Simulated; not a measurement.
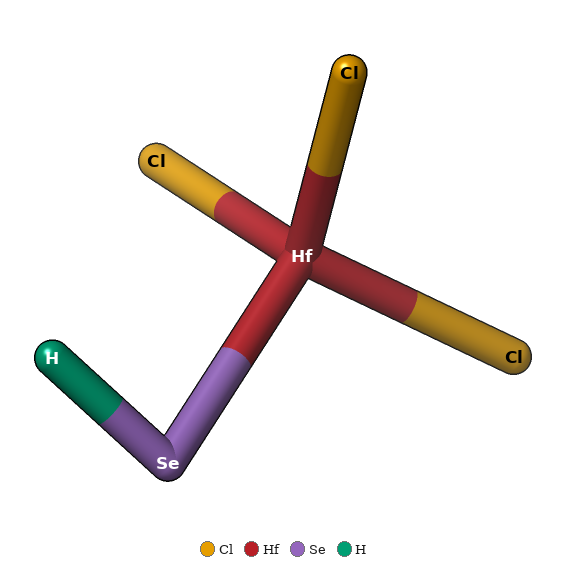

The picture shows the input geometry.

Input:

```yaml
crystal:
  periodic: [false, false, false]
  atoms:
    - {symbol: Cl, position_ang: [-2.265633, -0.519496, -0.687224]}
    - {symbol: Hf, position_ang: [0.031033, -0.392730, -0.364205]}
    - {symbol: Cl, position_ang: [0.940043, 0.960989, -2.018234]}
    - {symbol: Cl, position_ang: [1.012393, -2.490128, -0.334952]}
    - {symbol: Se, position_ang: [0.512148, 0.623334, 1.925078]}
    - {symbol: H, position_ang: [-0.229983, 1.818042, 1.479526]}
basis:
  gaussian: {orbitals: def2-SVP}
hamiltonian: {xc: {name: BLYP}, dispersion: d3bjatm}
md: {timestep: 1 fs, n_steps: 20, ensemble: nve, temperature: 1500, initial_velocities: maxwell_boltzmann, seed: 9}
```

It was started with:

```sh
dft run in.yaml --threads 4 --pin off --events-out ev --progress --plain --max-ram 10444MiB
```

What the program printed (its end):

```
mean field -104228.41481405 eV, -3830.3235958595 hartree, gradient 1.0e-5 eV, S^2 0.000000; 1 other end points of the search recorded, 0 dependent functions left out
the calculation of the forces begins
reference -104228.41523866 eV, -3830.3236114633 hartree; 49, 49 occupied and 74, 74 virtual orbitals, 1303 factors
md step    20: t =    20.00 fs  T =   806.2 K  F+E_penalty+E_count = -104228.95997020 eV  E_kin = 0.416849 eV  conserved = -104228.54312086 eV  (50 SCF iters, 5 dispersion substeps)
Total energy: -104228.96039481 eV, -3830.3436455823 hartree
Atom 0 at    -2.311333    -0.500935    -0.810155 Å, force     0.126564    -0.107092     0.131533 eV/Å
Atom 1 at     0.019679    -0.397164    -0.354065 Å, force    -1.612162     2.440623     0.486815 eV/Å
Atom 2 at     0.907655     0.826916    -2.102351 Å, force     0.324592     0.470806    -0.427268 eV/Å
Atom 3 at     1.063332    -2.346661    -0.378508 Å, force     1.198089    -2.568932     0.081430 eV/Å
Atom 4 at     0.542369     0.616107     2.012189 Å, force    -0.145473     1.580195    -0.475835 eV/Å
Atom 5 at     0.367471     2.186183     1.672800 Å, force     0.108390    -1.815599     0.203324 eV/Å
Dipole moment:     0.100529     0.016648     0.039925 e Å
```

The calculation finished and met its thresholds.

Cost: the run behind this (6 atoms in its input) took 38 s on 4 threads of Arm Neoverse V2. The host was shared, so the time is rough. The program was a development build.
